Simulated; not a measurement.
# Atomic calculation, with input and output: Mt

System: atomic meitnerium (Mt) in the configuration [Rn] 5f14 6d5 7s2 7p2.
Method: scalar-relativistic Kohn-Sham, r2SCAN, spin-unpolarised, spherical densities, finite nucleus (the in-house radial solver).

**Input**
```
Z 109
configuration [Rn] 5f14 6d5 7s2 7p2
relativity scalar-relativistic
functional r2scan,r2scan
spin unpolarised
nucleus finite rms 6.0196 fm
c 137.035999084
```

Energies in input and log are in hartree, lengths in bohr (the nuclear radius in fm).

**Output**
```
1s      1   2.0000       -6565.57030900
2s      1   2.0000       -1320.46772228
2p      1   6.0000       -1011.29036548
3s      1   2.0000        -351.92956424
3p      1   6.0000        -268.90026048
3d      1  10.0000        -215.33802281
4s      1   2.0000         -99.32521837
4p      1   6.0000         -72.37409972
4d      1  10.0000         -51.88416580
4f      1  14.0000         -32.45059984
5s      1   2.0000         -25.13411693
5p      1   6.0000         -16.31494324
5d      1  10.0000          -8.95196262
5f      1  14.0000          -2.16946371
6s      1   2.0000          -4.47892464
6p      1   6.0000          -2.18700858
6d      1   5.0000          -0.44021613
7s      1   2.0000          -0.46155331
7p      1   2.0000          -0.11575962
Etot -43594.35008381292
Ekin 56391.526969717655
Encl -114983.26804285971
Eh 15644.240437025137
Exc -646.8494476960052
err 3.2822246419838402e-06
it 11
```

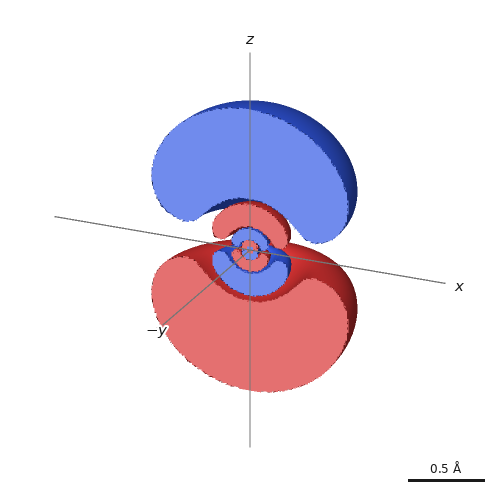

Fig. 1: The 6p(z) orbital. The surface of constant |ψ| that holds about 85 % of the electron is drawn, blue where ψ is positive and red where it is negative, with the half in front of the xz plane cut away and the cut face painted. The radial function comes from the spherical calculation and is multiplied by a real spherical harmonic; the overall sign is chosen so that the largest lobe of P(r) is positive; at the scalar-relativistic level it is the large component. It has the nodal plane xy and 4 radial nodes, at r = 0.0471, 0.133, 0.299 and 0.647 bohr; only the outer 3 can be made out at this scale. The outermost maximum of P² lies at 1.13 bohr, ⟨r⟩ = 1.25 bohr, 90 % of the charge lies within 1.79 bohr, and the eigenvalue is −59.5 eV, with 6 electrons in the shell.

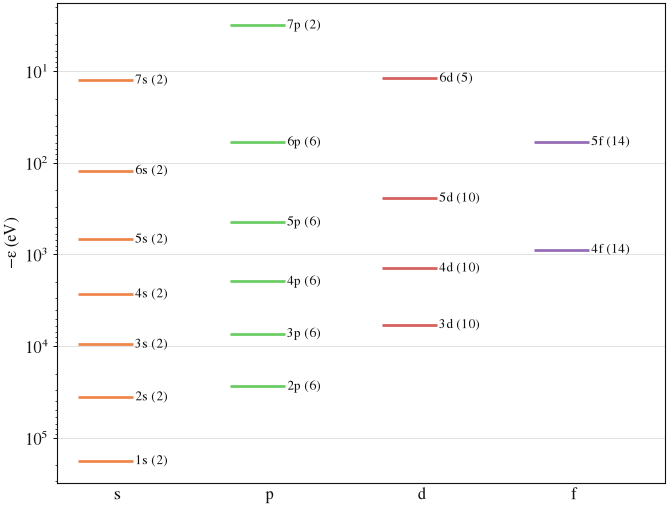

Fig. 2: All occupied levels, on a logarithmic scale of binding energy, are drawn (occupations in brackets). The highest occupied level is 7p at −3.15 eV. The highest 4 occupied levels, from the top down, are 7p (−3.15 eV), 6d (−12.0 eV), 7s (−12.6 eV), 5f (−59.0 eV).

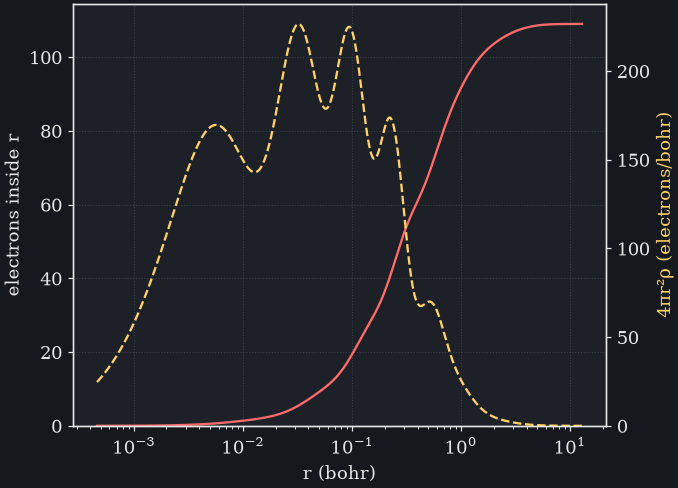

Fig. 3: The number of electrons inside radius r (solid) and the radial density 4πr²ρ (dashed). The count levels off at 109 electrons. Half of them lie within 0.321 bohr, 90 % within 1.34 bohr and 99 % within 3.87 bohr. The radial density has minima at 0.0129, 0.0579, 0.161 and 0.428 bohr, where the count stands at 1.8, 10.6, 30.3 and 62.8; these part the shells that the density resolves.

**Key numbers**

| quantity | value |
| --- | --- |
| outcome | converged |
| total energy | −43594.3501 hartree |
| kinetic energy | 56391.5270 hartree |
| electron–nucleus energy | −114983.2680 hartree |
| Hartree energy | 15644.2404 hartree |
| exchange–correlation energy | −646.849448 hartree |
| radius at density 0.001 e/bohr³ | 5.11 bohr |
| SCF iterations | 11 |
| hardware | 1 CPU thread, shared host |

The run behind this needed 0.16 s of wall time on one thread (processor not recorded).
